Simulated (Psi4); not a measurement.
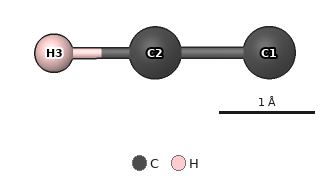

**Figure 1.** The input geometry (ball-and-stick view, seen at a tilt; atoms are numbered from 1 in the order of the input). Bond lengths as drawn: C–C 1.20 Å and C–H 1.07 Å.

## C₂H: excited-state calculation

C₂H, multiplicity 2, SMILES [C]#C, computed with TDHF/def2-SVP, UHF (Psi4 1.11).

The geometry comes from this level: PBE0-D4/def2-TZVP.

**Input (c2h.dat)**
```
memory 1.6 GB

molecule mol {
  0 2
  C      0.615300     0.875800     0.435300
  C     -0.023900    -0.034000    -0.016400
  H     -0.591400    -0.841800    -0.418800
  symmetry c1
}

set basis def2-SVP
set reference uhf
set tdscf_states 5
set tdscf_tda false
set orbital_optimizer_package ooo

e, wfn = energy('td-scf', return_wfn=True)
```

Hardware: 1 thread of Intel Xeon (Granite Rapids), 16 GiB of memory available, shared host.

Launched with:
```bash
psi4 c2h.dat c2h.out -n 1
```

**The program's output**
```
Psi4 1.11 release

   => Loading Basis Set <=

    Name: DEF2-SVP
    Role: ORBITAL
    Keyword: BASIS

         ---------------------------------------------------------
                                   SCF
                              UHF Reference
                        1 Threads,   1525 MiB Core
         ---------------------------------------------------------

  ==> Geometry <==

    Molecular point group: c1
    Full point group: Cs

    Geometry (in Angstrom), charge = 0, multiplicity = 2:

       Center              X                  Y                   Z               Mass
    ------------   -----------------  -----------------  -----------------  -----------------
         C           -0.618111553087    -0.251234121408     0.000000000000    12.000000000000
         C            0.493736641487     0.200583499123    -0.000000000000    12.000000000000
         H            1.480910764743     0.603088282168    -0.000000000000     1.007825032230

  Running in c1 symmetry.

  Rotational constants: A = 14593592.13572  B =      1.48826  C =      1.48826 [cm^-1]
  Rotational constants: A = 437504885741.82263  B =  44616.80789  C =  44616.80334 [MHz]
  Nuclear repulsion =   20.252714662617695

  Charge       = 0
  Multiplicity = 2
  Electrons    = 13
  Nalpha       = 7
  Nbeta        = 6

  ==> Algorithm <==

  SCF Algorithm Type is DF.
  DIIS enabled.
  MOM disabled.
  Fractional occupation disabled.
  Guess Type is SAD.
  Energy threshold   = 1.00e-06
  Density threshold  = 1.00e-06
  Integral threshold = 1.00e-12

  ==> Primary Basis <==

  Basis Set: DEF2-SVP
    Blend: DEF2-SVP
    Number of shells: 15
    Number of basis functions: 33
    Number of Cartesian functions: 35
    Spherical Harmonics?: true
    Max angular momentum: 2

   => Loading Basis Set <=

    Name: (DEF2-SVP AUX)
    Role: JKFIT
    Keyword: DF_BASIS_SCF

  ==> Integral Setup <==

  DFHelper Memory: AOs need 0.002 GiB; user supplied 1.118 GiB.
  SCF_SUBTYPE=INCORE selected. In-core MEM_DF algorithm will be used.
  Using in-core AOs.

  ==> MemDFJK: Density-Fitted J/K Matrices <==

    J tasked:                   Yes
    K tasked:                   Yes
    wK tasked:                   No
    Memory [MiB]:              1144
    Algorithm:                 Core
    Schwarz Cutoff:           1E-12
    Mask sparsity (%):       0.0000
    Fitting Condition:        1E-10

   => Auxiliary Basis Set <=

  Basis Set: (DEF2-SVP AUX)
    Blend: DEF2-UNIVERSAL-JKFIT
    Number of shells: 56
    Number of basis functions: 168
    Number of Cartesian functions: 198
    Spherical Harmonics?: true
    Max angular momentum: 4

  Minimum eigenvalue in the overlap matrix is 2.0917782606E-03.
  Reciprocal condition number of the overlap matrix is 5.3389231332E-04.
    Using symmetric orthogonalization.

  ==> Pre-Iterations <==

  SCF Guess: Superposition of Atomic Densities via on-the-fly atomic UHF (no occupation information).

   -------------------------
    Irrep   Nso     Nmo
   -------------------------
     A         33      33
   -------------------------
    Total      33      33
   -------------------------

  ==> Iterations <==

                           Total Energy        Delta E     RMS |[F,P]|

   @DF-UHF iter SAD:   -75.21415388352376   -7.52142e+01   0.00000e+00
   @DF-UHF iter   1:   -76.03787399679216   -7.60379e+01   7.88716e-03 ADIIS+DIIS
   @DF-UHF iter   2:   -76.07037094104139   -3.24969e-02   4.22923e-03 EDIIS+DIIS
   @DF-UHF iter   3:   -76.08064697831189   -1.02760e-02   1.29630e-03 ADIIS+DIIS
   @DF-UHF iter   4:   -76.08295544605981   -2.30847e-03   7.73599e-04 ADIIS+DIIS
   @DF-UHF iter   5:   -76.08460914954846   -1.65370e-03   6.88005e-04 ADIIS+DIIS
   @DF-UHF iter   6:   -76.08645050906082   -1.84136e-03   6.30834e-04 ADIIS+DIIS
   @DF-UHF iter   7:   -76.08980427196876   -3.35376e-03   4.72401e-04 ADIIS+DIIS
   @DF-UHF iter   8:   -76.09248804908454   -2.68378e-03   1.32157e-04 ADIIS+DIIS
   @DF-UHF iter   9:   -76.09248804908454    0.00000e+00   9.63373e-05 ADIIS+DIIS
   @DF-UHF iter  10:   -76.09252448421864   -3.64351e-05   2.10602e-05 DIIS
   @DF-UHF iter  11:   -76.09252497597159   -4.91753e-07   9.81130e-06 DIIS
   @DF-UHF iter  12:   -76.09252533971015   -3.63739e-07   3.65785e-06 DIIS
   @DF-UHF iter  13:   -76.09252542253300   -8.28229e-08   7.04290e-07 Converged
  Energy and wave function converged.

  ==> Post-Iterations <==

   @Spin Contamination Metric:   3.713884468E-01
   @S^2 Expected:                7.500000000E-01
   @S^2 Observed:                1.121388447E+00
   @S   Expected:                5.000000000E-01
   @S   Observed:                5.000000000E-01

    Orbital Energies [Eh]
    ---------------------

    Alpha Occupied:

       1A    -11.300768     2A    -11.242060     3A     -1.045468
       4A     -0.731783     5A     -0.608092     6A     -0.453561
       7A     -0.453561

    Alpha Virtual:

       8A      0.192088     9A      0.192088    10A      0.213661
      11A      0.432459    12A      0.515812    13A      0.547523
      14A      0.650981    15A      0.650981    16A      0.827737
      17A      0.827739    18A      0.843705    19A      1.173998
      20A      1.307837    21A      1.531444    22A      1.531448
      23A      1.780940    24A      1.780940    25A      2.075908
      26A      2.075908    27A      2.225257    28A      2.225257
      29A      2.299632    30A      2.917258    31A      3.018235
      32A      3.018238    33A      3.944053

    Beta Occupied:

       1A    -11.260769     2A    -11.242725     3A     -1.012825
       4A     -0.723585     5A     -0.428377     6A     -0.428376

    Beta Virtual:

       7A      0.042808     8A      0.206577     9A      0.234182
      10A      0.234182    11A      0.425325    12A      0.569668
      13A      0.661383    14A      0.661383    15A      0.685618
      16A      0.823715    17A      0.845658    18A      0.845658
      19A      1.190517    20A      1.350514    21A      1.546481
      22A      1.546485    23A      1.796668    24A      1.796668
      25A      2.128964    26A      2.128965    27A      2.242818
      28A      2.242818    29A      2.333062    30A      2.964142
      31A      3.039182    32A      3.039186    33A      3.957503

    Final Occupation by Irrep:
              A
    DOCC [     6 ]
    SOCC [     1 ]
    NA   [     7 ]
    NB   [     6 ]

  @DF-UHF Final Energy:   -76.09252542253296

   => Energetics <=

    Nuclear Repulsion Energy =             20.2527146626176950
    One-Electron Energy =                -141.7585297253403951
    Two-Electron Energy =                  45.4132896401897383
    Total Energy =                        -76.0925254225329581

  UHF NO Occupations:
  HONO-2 :    5  A 1.9042841
  HONO-1 :    6  A 1.9042839
  HONO-0 :    7  A 1.0000000
  LUNO+0 :    8  A 0.0957161
  LUNO+1 :    9  A 0.0957159
  LUNO+2 :   10  A 0.0029199
  LUNO+3 :   11  A 0.0005075

Computation Completed

Properties will be evaluated at   0.000000,   0.000000,   0.000000 [a0]

Properties computed using the SCF density matrix

 Multipole Moments:

 ------------------------------------------------------------------------------------
     Multipole            Electronic (a.u.)      Nuclear  (a.u.)        Total (a.u.)
 ------------------------------------------------------------------------------------

 L = 1.  Multiply by 2.5417464519 to convert [e a0] to [Debye]
 Dipole X            :         -1.1326260            1.3883086            0.2556826
 Dipole Y            :         -0.4610319            0.5653769            0.1043450
 Dipole Z            :          0.0000000           -0.0000000           -0.0000000
 Magnitude           :                                                    0.2761548

 ------------------------------------------------------------------------------------

	total time  =          0 seconds =       0.00 minutes

******************************************************************************************
**********                               WARNING                                **********
**********       The names of excited state variables changed between 1.5       **********
**********     and 1.6. For a quick solution, remove the symmetry specifier     **********
**********   from the variable name. For full details, see 'Notes on Psivars'   **********
**********                        in the documentation.                         **********
******************************************************************************************

         ---------------------------------------------------------
                         TDSCF excitation energies
         ---------------------------------------------------------

  ==> Options <==

     Residual threshold  : 1.0000e-04
     Initial guess       : denominators
     Reference           : UHF
     Solver type         : RPA (Hamiltonian)

  ==> Requested Excitations <==

      5 singlet states with A symmetry

  ==> Seeking the lowest 5 singlet states with A symmetry

                        Generalized Hamiltonian Solver

  ==> Options <==

    Max number of iterations        = 60
    Eigenvector tolerance           = 1.0000e-04
    Max number of expansion vectors = 1000

  => Iterations <=
                              Max[D[value]]     Max[|R|]   # vectors
  HamiltonianSolver iter   1:   2.73465e-01  3.15197e-01     20
  HamiltonianSolver iter   2:   5.01765e-02  1.10052e-01     30
  HamiltonianSolver iter   3:   2.83717e-03  3.27316e-02     40
  HamiltonianSolver iter   4:   2.89461e-04  1.06864e-02     50
  HamiltonianSolver iter   5:   1.86406e-05  2.69727e-03     60
  HamiltonianSolver iter   6:   9.35232e-07  4.68096e-04     70
  HamiltonianSolver iter   7:   2.42477e-08  7.03713e-05     72      Converged

******************************************************************************************
**********                               WARNING                                **********
**********  Length-gauge rotatory strengths are **NOT** gauge-origin invariant  **********
******************************************************************************************

                                    Excitation Energy         Total Energy        Oscillator Strength             Rotatory Strength
     #   Sym: GS->ES (Trans)        au              eV              au          au (length)    au (velocity)    au (length)    au (velocity)
    ---- -------------------- --------------- --------------- --------------- --------------- --------------- --------------- ---------------
     1        A->A (1 A)       0.13154         3.57934        -75.96099        0.0061          0.0043          0.0000          0.0000
     2        A->A (1 A)       0.13154         3.57934        -75.96099        0.0061          0.0043         -0.0000         -0.0000
     3        A->A (1 A)       0.19717         5.36521        -75.89536        0.0000          0.0000         -0.0000          0.0000
     4        A->A (1 A)       0.24413         6.64321        -75.84839        0.0000          0.0000         -0.0000         -0.0000
     5        A->A (1 A)       0.24413         6.64321        -75.84839        0.0000          0.0000         -0.0000         -0.0000

Contributing excitations and de-excitations
Only contributions with abs(coeff) > 1.00e-01 will be printed:

Excited State    1 (1 A):   0.13154 au   346.39 nm f = 0.0061
Alpha orbitals:
  Sums of squares: Xssq =  3.892339e-03; Yssq =  1.842882e-03; Xssq - Yssq =  2.049457e-03
Beta orbitals:
  Sums of squares: Xssq =  1.000560e+00; Yssq =  2.609633e-03; Xssq - Yssq =  9.979505e-01
      6a (b) ->   7a (b)   -0.990524 (98.114%)
      6a (b) ->  15a (b)   -0.112639 ( 1.269%)

Excited State    2 (1 A):   0.13154 au   346.39 nm f = 0.0061
Alpha orbitals:
  Sums of squares: Xssq =  3.892456e-03; Yssq =  1.842904e-03; Xssq - Yssq =  2.049551e-03
Beta orbitals:
  Sums of squares: Xssq =  1.000560e+00; Yssq =  2.609646e-03; Xssq - Yssq =  9.979504e-01
      5a (b) ->   7a (b)   -0.990524 (98.114%)
      5a (b) ->  15a (b)   -0.112639 ( 1.269%)

Excited State    3 (1 A):   0.19717 au   231.09 nm f = 0.0000
Alpha orbitals:
  Sums of squares: Xssq =  5.825083e-01; Yssq =  4.264409e-02; Xssq - Yssq =  5.398642e-01
      6a (a) ->   9a (a)    0.525343 (27.599%)
      6a (a) ->  17a (a)    0.104595 ( 1.094%)
      7a (a) ->   8a (a)   -0.525343 (27.599%)
      7a (a) ->  16a (a)    0.104592 ( 1.094%)
      6a (a) <-   9a (a)    0.132087 ( 1.745%)
      7a (a) <-   8a (a)   -0.132087 ( 1.745%)
Beta orbitals:
  Sums of squares: Xssq =  5.036530e-01; Yssq =  4.351718e-02; Xssq - Yssq =  4.601358e-01
      3a (b) ->   7a (b)   -0.108607 ( 1.180%)
      5a (b) ->  10a (b)   -0.477124 (22.765%)
      5a (b) ->  18a (b)    0.107603 ( 1.158%)
      6a (b) ->   9a (b)   -0.477127 (22.765%)
      6a (b) ->  17a (b)   -0.107605 ( 1.158%)
      5a (b) <-  10a (b)   -0.128723 ( 1.657%)
      6a (b) <-   9a (b)   -0.128724 ( 1.657%)

Excited State    4 (1 A):   0.24413 au   186.63 nm f = 0.0000
Alpha orbitals:
  Sums of squares: Xssq =  7.149959e-01; Yssq =  2.209905e-02; Xssq - Yssq =  6.928969e-01
      6a (a) ->   8a (a)   -0.588214 (34.600%)
      6a (a) ->  16a (a)    0.100718 ( 1.014%)
      7a (a) ->   9a (a)    0.588214 (34.600%)
      7a (a) ->  17a (a)    0.100720 ( 1.014%)
Beta orbitals:
  Sums of squares: Xssq =  3.201851e-01; Yssq =  1.308199e-02; Xssq - Yssq =  3.071031e-01
      5a (b) ->   9a (b)   -0.391911 (15.359%)
      6a (b) ->  10a (b)   -0.391910 (15.359%)

Excited State    5 (1 A):   0.24413 au   186.63 nm f = 0.0000
Alpha orbitals:
  Sums of squares: Xssq =  7.149959e-01; Yssq =  2.209905e-02; Xssq - Yssq =  6.928969e-01
      6a (a) ->   9a (a)    0.588216 (34.600%)
      6a (a) ->  17a (a)    0.100721 ( 1.014%)
      7a (a) ->   8a (a)    0.588212 (34.599%)
      7a (a) ->  16a (a)   -0.100717 ( 1.014%)
Beta orbitals:
  Sums of squares: Xssq =  3.201851e-01; Yssq =  1.308199e-02; Xssq - Yssq =  3.071031e-01
      5a (b) ->  10a (b)    0.391908 (15.359%)
      6a (b) ->   9a (b)   -0.391913 (15.360%)

******************************************************************************************
**********                               WARNING                                **********
**********       The names of excited state variables changed between 1.5       **********
**********     and 1.6. For a quick solution, remove the symmetry specifier     **********
**********   from the variable name. For full details, see 'Notes on Psivars'   **********
**********                        in the documentation.                         **********
******************************************************************************************

    Psi4 run time: 0:00:00.53
```

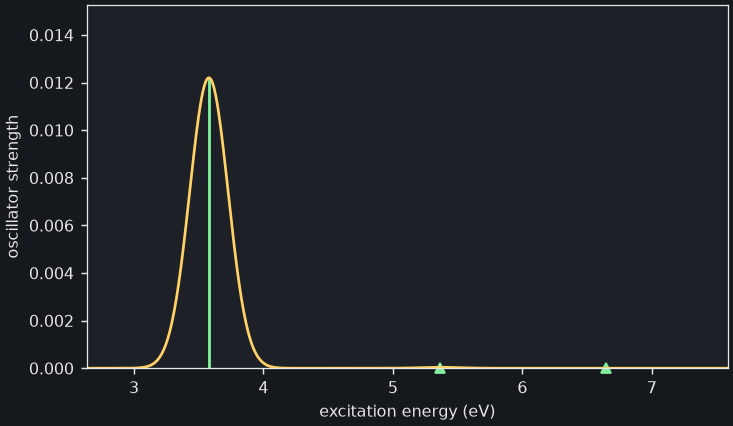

**Figure 2.** Computed excitations as sticks (degenerate states added up, dark ones marked on the axis), with a Gaussian envelope of 0.35 eV full width at half maximum, scaled to the tallest. Of the 5 states the lowest lies at 3.58 eV (f = 0.006); the strongest line is at 3.58 eV, or 346 nm (f = 0.012, summed over 2 states that lie within 0.004 eV).

**Key numbers**

```tsv
quantity	value
outcome	converged
total energy	−76.092525 hartree
basis functions	33
⟨S²⟩	1.121
dipole moment	0.70 D
lowest excitation	3.58 eV
wall time	1.3 s
peak memory	0.16 GiB
```

**Notes**

Settings chosen away from the usual ones: orbital_optimizer_package set to ooo. The record of the run, not the program, notes: spin contaminated. ⟨S²⟩ is 1.12 against 0.75 for a pure state: the solution is spin-contaminated.
